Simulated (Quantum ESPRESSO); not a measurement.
**Be₆N: relaxation of cell and atoms (part 1 of 4)**

Be₆N (7 atoms in the cell), computed with Kohn-Sham DFT of a periodic cell, PBE with D3(BJ), PseudoDojo 0.4 SR PBEsol stringent, no spin polarisation (Quantum ESPRESSO 7.5).

The structure was made by swapping elements on the sites of another compound; it need not be a known phase.

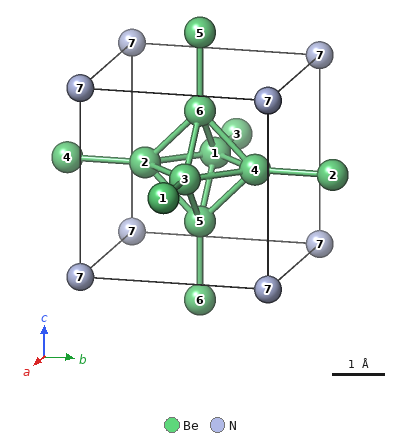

Fig. 1: The structure as given in the input (ball-and-stick view of the cell of the calculation, seen slightly off an axis; bonded neighbours outside the cell are drawn too; atoms are numbered from 1 in the order of the input). An atom can appear more than once, as a periodic image.

The input:
```
&CONTROL
  calculation = 'vc-relax'
  prefix = 'pwscf'
  outdir = './tmp'
  pseudo_dir = './pseudo'
  tprnfor = .true.
  tstress = .true.
  disk_io = 'low'
  verbosity = 'high'
  nstep = 40
  forc_conv_thr = 0.0004
  etot_conv_thr = 1d-05
/
&SYSTEM
  ibrav = 0
  nat = 7
  ntyp = 2
  ecutwfc = 122
  nbnd = 22
  input_dft = 'pbe'
  occupations = 'smearing'
  smearing = 'gaussian'
  degauss = 0.00999582
  vdw_corr = 'grimme-d3'
  dftd3_version = 4
/
&ELECTRONS
  conv_thr = 1.4d-09
  electron_maxstep = 120
  mixing_beta = 0.5
  startingwfc = 'atomic'
/
&IONS
  ion_dynamics = 'bfgs'
/
&CELL
  cell_dynamics = 'bfgs'
  press = 0
  press_conv_thr = 0.3
/
ATOMIC_SPECIES
Be     9.0122 Be.upf
N     14.0070 N.upf
CELL_PARAMETERS angstrom
   3.7989474000    0.0000000000    0.0000000000
   0.0000000000    3.7989474000    0.0000000000
   0.0000000000    0.0000000000    3.7989474000
ATOMIC_POSITIONS angstrom
Be     0.7863821118    1.8994737000    1.8994737000
Be     1.8994737000    0.7863821118    1.8994737000
Be     3.0125652882    1.8994737000    1.8994737000
Be     1.8994737000    3.0125652882    1.8994737000
Be     1.8994737000    1.8994737000    0.7863821118
Be     1.8994737000    1.8994737000    3.0125652882
N      0.0000000000    0.0000000000    0.0000000000
K_POINTS automatic
7 7 7 0 0 0
```

Run as:
```bash
OMP_NUM_THREADS=1 pw.x -in pw.in > pw.out
```

What the program printed:
```
This program is part of the open-source Quantum ESPRESSO suite
     for quantum simulation of materials; please cite
         "P. Giannozzi et al., J. Phys.:Condens. Matter 21 395502 (2009);
         "P. Giannozzi et al., J. Phys.:Condens. Matter 29 465901 (2017);
         "P. Giannozzi et al., J. Chem. Phys. 152 154105 (2020);
          URL
     in publications or presentations arising from this work. More details at

     IMPORTANT: XC functional enforced from input :
     Exchange-correlation= PBE
                           (   1   4   3   4   0   0   0)
     Any further DFT definition will be discarded
     Please, verify this is what you really want

     Message from routine setup:
     using ibrav=0 with symmetry is DISCOURAGED, use correct ibrav instead

     G-vector sticks info
     --------------------
     sticks:   dense  smooth     PW     G-vecs:    dense   smooth      PW
     Sum        2009    2009    561                67451    67451    9939

     Using Slab Decomposition

     bravais-lattice index     =            0
     lattice parameter (alat)  =       7.1790  a.u.
     unit-cell volume          =     369.9870 (a.u.)^3
     number of atoms/cell      =            7
     number of atomic types    =            2
     number of electrons       =        29.00
     number of Kohn-Sham states=           22
     kinetic-energy cutoff     =     122.0000  Ry
     charge density cutoff     =     488.0000  Ry
     scf convergence threshold =      1.4E-09
     mixing beta               =       0.5000
     number of iterations used =            8  plain     mixing
     energy convergence thresh.=      1.0E-05
     force convergence thresh. =      4.0E-04
     press convergence thresh. =      3.0E-01
     Exchange-correlation= PBE
                           (   1   4   3   4   0   0   0)
     nstep                     =           40

     celldm(1)=   7.178970  celldm(2)=   0.000000  celldm(3)=   0.000000
     celldm(4)=   0.000000  celldm(5)=   0.000000  celldm(6)=   0.000000

     crystal axes: (cart. coord. in units of alat)
               a(1) = (   1.000000   0.000000   0.000000 )
               a(2) = (   0.000000   1.000000   0.000000 )
               a(3) = (   0.000000   0.000000   1.000000 )

     reciprocal axes: (cart. coord. in units 2 pi/alat)
               b(1) = (  1.000000  0.000000  0.000000 )
               b(2) = (  0.000000  1.000000  0.000000 )
               b(3) = (  0.000000  0.000000  1.000000 )

     PseudoPot. # 1 for Be read from file:
     Be.upf
     Pseudo is Norm-conserving, Zval =  4.0
     Generated using ONCVPSP code by D. R. Hamann
     Using radial grid of 1358 points,  4 beta functions with:
                l(1) =   0
                l(2) =   0
                l(3) =   1
                l(4) =   1

     PseudoPot. # 2 for N  read from file:
     N.upf
     Pseudo is Norm-conserving + core correction, Zval =  5.0
     Generated using ONCVPSP code by D. R. Hamann
     Using radial grid of 1058 points,  4 beta functions with:
                l(1) =   0
                l(2) =   0
                l(3) =   1
                l(4) =   1

     atomic species   valence    mass     pseudopotential
     Be                4.00     9.01220     Be( 1.00)
     N                 5.00    14.00700     N ( 1.00)

     48 Sym. Ops., with inversion, found

                                    s                        frac. trans.

      isym =  1     identity

 cryst.   s( 1) = (     1          0          0      )
                  (     0          1          0      )
                  (     0          0          1      )

 cart.    s( 1) = (  1.0000000  0.0000000  0.0000000 )
                  (  0.0000000  1.0000000  0.0000000 )
                  (  0.0000000  0.0000000  1.0000000 )

      isym =  2     180 deg rotation - cart. axis [0,0,1]

 cryst.   s( 2) = (    -1          0          0      )
                  (     0         -1          0      )
                  (     0          0          1      )

 cart.    s( 2) = ( -1.0000000  0.0000000  0.0000000 )
                  (  0.0000000 -1.0000000  0.0000000 )
                  (  0.0000000  0.0000000  1.0000000 )

      isym =  3     180 deg rotation - cart. axis [0,1,0]

 cryst.   s( 3) = (    -1          0          0      )
                  (     0          1          0      )
                  (     0          0         -1      )

 cart.    s( 3) = ( -1.0000000  0.0000000  0.0000000 )
                  (  0.0000000  1.0000000  0.0000000 )
                  (  0.0000000  0.0000000 -1.0000000 )

      isym =  4     180 deg rotation - cart. axis [1,0,0]

 cryst.   s( 4) = (     1          0          0      )
                  (     0         -1          0      )
                  (     0          0         -1      )

 cart.    s( 4) = (  1.0000000  0.0000000  0.0000000 )
                  (  0.0000000 -1.0000000  0.0000000 )
                  (  0.0000000  0.0000000 -1.0000000 )

      isym =  5     180 deg rotation - cart. axis [1,1,0]

 cryst.   s( 5) = (     0          1          0      )
                  (     1          0          0      )
                  (     0          0         -1      )

 cart.    s( 5) = (  0.0000000  1.0000000  0.0000000 )
                  (  1.0000000  0.0000000  0.0000000 )
                  (  0.0000000  0.0000000 -1.0000000 )

      isym =  6     180 deg rotation - cart. axis [1,-1,0]

 cryst.   s( 6) = (     0         -1          0      )
                  (    -1          0          0      )
                  (     0          0         -1      )

 cart.    s( 6) = (  0.0000000 -1.0000000  0.0000000 )
                  ( -1.0000000  0.0000000  0.0000000 )
                  (  0.0000000  0.0000000 -1.0000000 )

      isym =  7      90 deg rotation - cart. axis [0,0,-1]

 cryst.   s( 7) = (     0         -1          0      )
                  (     1          0          0      )
                  (     0          0          1      )

 cart.    s( 7) = (  0.0000000  1.0000000  0.0000000 )
                  ( -1.0000000  0.0000000  0.0000000 )
                  (  0.0000000  0.0000000  1.0000000 )

      isym =  8      90 deg rotation - cart. axis [0,0,1]

 cryst.   s( 8) = (     0          1          0      )
                  (    -1          0          0      )
                  (     0          0          1      )

 cart.    s( 8) = (  0.0000000 -1.0000000  0.0000000 )
                  (  1.0000000  0.0000000  0.0000000 )
                  (  0.0000000  0.0000000  1.0000000 )

      isym =  9     180 deg rotation - cart. axis [1,0,1]

 cryst.   s( 9) = (     0          0          1      )
                  (     0         -1          0      )
                  (     1          0          0      )

 cart.    s( 9) = (  0.0000000  0.0000000  1.0000000 )
                  (  0.0000000 -1.0000000  0.0000000 )
                  (  1.0000000  0.0000000  0.0000000 )

      isym = 10     180 deg rotation - cart. axis [-1,0,1]

 cryst.   s(10) = (     0          0         -1      )
                  (     0         -1          0      )
                  (    -1          0          0      )

 cart.    s(10) = (  0.0000000  0.0000000 -1.0000000 )
                  (  0.0000000 -1.0000000  0.0000000 )
                  ( -1.0000000  0.0000000  0.0000000 )

      isym = 11      90 deg rotation - cart. axis [0,1,0]

 cryst.   s(11) = (     0          0         -1      )
                  (     0          1          0      )
                  (     1          0          0      )

 cart.    s(11) = (  0.0000000  0.0000000  1.0000000 )
                  (  0.0000000  1.0000000  0.0000000 )
                  ( -1.0000000  0.0000000  0.0000000 )

      isym = 12      90 deg rotation - cart. axis [0,-1,0]

 cryst.   s(12) = (     0          0          1      )
                  (     0          1          0      )
                  (    -1          0          0      )

 cart.    s(12) = (  0.0000000  0.0000000 -1.0000000 )
                  (  0.0000000  1.0000000  0.0000000 )
                  (  1.0000000  0.0000000  0.0000000 )

      isym = 13     180 deg rotation - cart. axis [0,1,1]

 cryst.   s(13) = (    -1          0          0      )
                  (     0          0          1      )
                  (     0          1          0      )

 cart.    s(13) = ( -1.0000000  0.0000000  0.0000000 )
                  (  0.0000000  0.0000000  1.0000000 )
                  (  0.0000000  1.0000000  0.0000000 )

      isym = 14     180 deg rotation - cart. axis [0,1,-1]

 cryst.   s(14) = (    -1          0          0      )
                  (     0          0         -1      )
                  (     0         -1          0      )

 cart.    s(14) = ( -1.0000000  0.0000000  0.0000000 )
                  (  0.0000000  0.0000000 -1.0000000 )
                  (  0.0000000 -1.0000000  0.0000000 )

      isym = 15      90 deg rotation - cart. axis [-1,0,0]

 cryst.   s(15) = (     1          0          0      )
                  (     0          0         -1      )
                  (     0          1          0      )

 cart.    s(15) = (  1.0000000  0.0000000  0.0000000 )
                  (  0.0000000  0.0000000  1.0000000 )
                  (  0.0000000 -1.0000000  0.0000000 )

      isym = 16      90 deg rotation - cart. axis [1,0,0]

 cryst.   s(16) = (     1          0          0      )
                  (     0          0          1      )
                  (     0         -1          0      )

 cart.    s(16) = (  1.0000000  0.0000000  0.0000000 )
                  (  0.0000000  0.0000000 -1.0000000 )
                  (  0.0000000  1.0000000  0.0000000 )

      isym = 17     120 deg rotation - cart. axis [-1,-1,-1]

 cryst.   s(17) = (     0          0          1      )
                  (     1          0          0      )
                  (     0          1          0      )

 cart.    s(17) = (  0.0000000  1.0000000  0.0000000 )
                  (  0.0000000  0.0000000  1.0000000 )
                  (  1.0000000  0.0000000  0.0000000 )

      isym = 18     120 deg rotation - cart. axis [-1,1,1]

 cryst.   s(18) = (     0          0         -1      )
                  (    -1          0          0      )
                  (     0          1          0      )

 cart.    s(18) = (  0.0000000 -1.0000000  0.0000000 )
                  (  0.0000000  0.0000000  1.0000000 )
                  ( -1.0000000  0.0000000  0.0000000 )

      isym = 19     120 deg rotation - cart. axis [1,1,-1]

 cryst.   s(19) = (     0          0         -1      )
                  (     1          0          0      )
                  (     0         -1          0      )

 cart.    s(19) = (  0.0000000  1.0000000  0.0000000 )
                  (  0.0000000  0.0000000 -1.0000000 )
                  ( -1.0000000  0.0000000  0.0000000 )

      isym = 20     120 deg rotation - cart. axis [1,-1,1]

 cryst.   s(20) = (     0          0          1      )
                  (    -1          0          0      )
                  (     0         -1          0      )

 cart.    s(20) = (  0.0000000 -1.0000000  0.0000000 )
                  (  0.0000000  0.0000000 -1.0000000 )
                  (  1.0000000  0.0000000  0.0000000 )

      isym = 21     120 deg rotation - cart. axis [1,1,1]

 cryst.   s(21) = (     0          1          0      )
                  (     0          0          1      )
                  (     1          0          0      )

 cart.    s(21) = (  0.0000000  0.0000000  1.0000000 )
                  (  1.0000000  0.0000000  0.0000000 )
                  (  0.0000000  1.0000000  0.0000000 )

      isym = 22     120 deg rotation - cart. axis [-1,1,-1]

 cryst.   s(22) = (     0         -1          0      )
                  (     0          0         -1      )
                  (     1          0          0      )

 cart.    s(22) = (  0.0000000  0.0000000  1.0000000 )
                  ( -1.0000000  0.0000000  0.0000000 )
                  (  0.0000000 -1.0000000  0.0000000 )

      isym = 23     120 deg rotation - cart. axis [1,-1,-1]

 cryst.   s(23) = (     0         -1          0      )
                  (     0          0          1      )
                  (    -1          0          0      )

 cart.    s(23) = (  0.0000000  0.0000000 -1.0000000 )
                  ( -1.0000000  0.0000000  0.0000000 )
                  (  0.0000000  1.0000000  0.0000000 )

      isym = 24     120 deg rotation - cart. axis [-1,-1,1]

 cryst.   s(24) = (     0          1          0      )
                  (     0          0         -1      )
                  (    -1          0          0      )

 cart.    s(24) = (  0.0000000  0.0000000 -1.0000000 )
                  (  1.0000000  0.0000000  0.0000000 )
                  (  0.0000000 -1.0000000  0.0000000 )

      isym = 25     inversion

 cryst.   s(25) = (    -1          0          0      )
                  (     0         -1          0      )
                  (     0          0         -1      )

 cart.    s(25) = ( -1.0000000  0.0000000  0.0000000 )
                  (  0.0000000 -1.0000000  0.0000000 )
                  (  0.0000000  0.0000000 -1.0000000 )

      isym = 26     inv. 180 deg rotation - cart. axis [0,0,1]

 cryst.   s(26) = (     1          0          0      )
                  (     0          1          0      )
                  (     0          0         -1      )

 cart.    s(26) = (  1.0000000  0.0000000  0.0000000 )
                  (  0.0000000  1.0000000  0.0000000 )
                  (  0.0000000  0.0000000 -1.0000000 )

      isym = 27     inv. 180 deg rotation - cart. axis [0,1,0]

 cryst.   s(27) = (     1          0          0      )
                  (     0         -1          0      )
                  (     0          0          1      )

 cart.    s(27) = (  1.0000000  0.0000000  0.0000000 )
                  (  0.0000000 -1.0000000  0.0000000 )
                  (  0.0000000  0.0000000  1.0000000 )

      isym = 28     inv. 180 deg rotation - cart. axis [1,0,0]

 cryst.   s(28) = (    -1          0          0      )
                  (     0          1          0      )
                  (     0          0          1      )

 cart.    s(28) = ( -1.0000000  0.0000000  0.0000000 )
                  (  0.0000000  1.0000000  0.0000000 )
                  (  0.0000000  0.0000000  1.0000000 )

      isym = 29     inv. 180 deg rotation - cart. axis [1,1,0]

 cryst.   s(29) = (     0         -1          0      )
                  (    -1          0          0      )
                  (     0          0          1      )

 cart.    s(29) = (  0.0000000 -1.0000000  0.0000000 )
                  ( -1.0000000  0.0000000  0.0000000 )
                  (  0.0000000  0.0000000  1.0000000 )

      isym = 30     inv. 180 deg rotation - cart. axis [1,-1,0]

 cryst.   s(30) = (     0          1          0      )
                  (     1          0          0      )
                  (     0          0          1      )

 cart.    s(30) = (  0.0000000  1.0000000  0.0000000 )
                  (  1.0000000  0.0000000  0.0000000 )
                  (  0.0000000  0.0000000  1.0000000 )

      isym = 31     inv.  90 deg rotation - cart. axis [0,0,-1]

 cryst.   s(31) = (     0          1          0      )
                  (    -1          0          0      )
                  (     0          0         -1      )

 cart.    s(31) = (  0.0000000 -1.0000000  0.0000000 )
                  (  1.0000000  0.0000000  0.0000000 )
                  (  0.0000000  0.0000000 -1.0000000 )

      isym = 32     inv.  90 deg rotation - cart. axis [0,0,1]

 cryst.   s(32) = (     0         -1          0      )
                  (     1          0          0      )
                  (     0          0         -1      )

 cart.    s(32) = (  0.0000000  1.0000000  0.0000000 )
                  ( -1.0000000  0.0000000  0.0000000 )
                  (  0.0000000  0.0000000 -1.0000000 )

      isym = 33     inv. 180 deg rotation - cart. axis [1,0,1]

 cryst.   s(33) = (     0          0         -1      )
                  (     0          1          0      )
                  (    -1          0          0      )

 cart.    s(33) = (  0.0000000  0.0000000 -1.0000000 )
                  (  0.0000000  1.0000000  0.0000000 )
                  ( -1.0000000  0.0000000  0.0000000 )

      isym = 34     inv. 180 deg rotation - cart. axis [-1,0,1]

 cryst.   s(34) = (     0          0          1      )
                  (     0          1          0      )
                  (     1          0          0      )

 cart.    s(34) = (  0.0000000  0.0000000  1.0000000 )
                  (  0.0000000  1.0000000  0.0000000 )
                  (  1.0000000  0.0000000  0.0000000 )

      isym = 35     inv.  90 deg rotation - cart. axis [0,1,0]

 cryst.   s(35) = (     0          0          1      )
                  (     0         -1          0      )
                  (    -1          0          0      )

 cart.    s(35) = (  0.0000000  0.0000000 -1.0000000 )
                  (  0.0000000 -1.0000000  0.0000000 )
                  (  1.0000000  0.0000000  0.0000000 )

      isym = 36     inv.  90 deg rotation - cart. axis [0,-1,0]

 cryst.   s(36) = (     0          0         -1      )
                  (     0         -1          0      )
                  (     1          0          0      )

 cart.    s(36) = (  0.0000000  0.0000000  1.0000000 )
                  (  0.0000000 -1.0000000  0.0000000 )
                  ( -1.0000000  0.0000000  0.0000000 )

      isym = 37     inv. 180 deg rotation - cart. axis [0,1,1]

 cryst.   s(37) = (     1          0          0      )
                  (     0          0         -1      )
                  (     0         -1          0      )

 cart.    s(37) = (  1.0000000  0.0000000  0.0000000 )
                  (  0.0000000  0.0000000 -1.0000000 )
                  (  0.0000000 -1.0000000  0.0000000 )

      isym = 38     inv. 180 deg rotation - cart. axis [0,1,-1]

 cryst.   s(38) = (     1          0          0      )
                  (     0          0          1      )
                  (     0          1          0      )

 cart.    s(38) = (  1.0000000  0.0000000  0.0000000 )
                  (  0.0000000  0.0000000  1.0000000 )
                  (  0.0000000  1.0000000  0.0000000 )

      isym = 39     inv.  90 deg rotation - cart. axis [-1,0,0]

 cryst.   s(39) = (    -1          0          0      )
                  (     0          0          1      )
                  (     0         -1          0      )

 cart.    s(39) = ( -1.0000000  0.0000000  0.0000000 )
                  (  0.0000000  0.0000000 -1.0000000 )
                  (  0.0000000  1.0000000  0.0000000 )

      isym = 40     inv.  90 deg rotation - cart. axis [1,0,0]
```

Time and hardware: the PBE+D3(BJ) cell relaxation behind this (7 atoms in its input) needed 4.6 min of wall time on one thread of AMD EPYC 9R45 (Zen 5). The host was shared, so the time is rough.
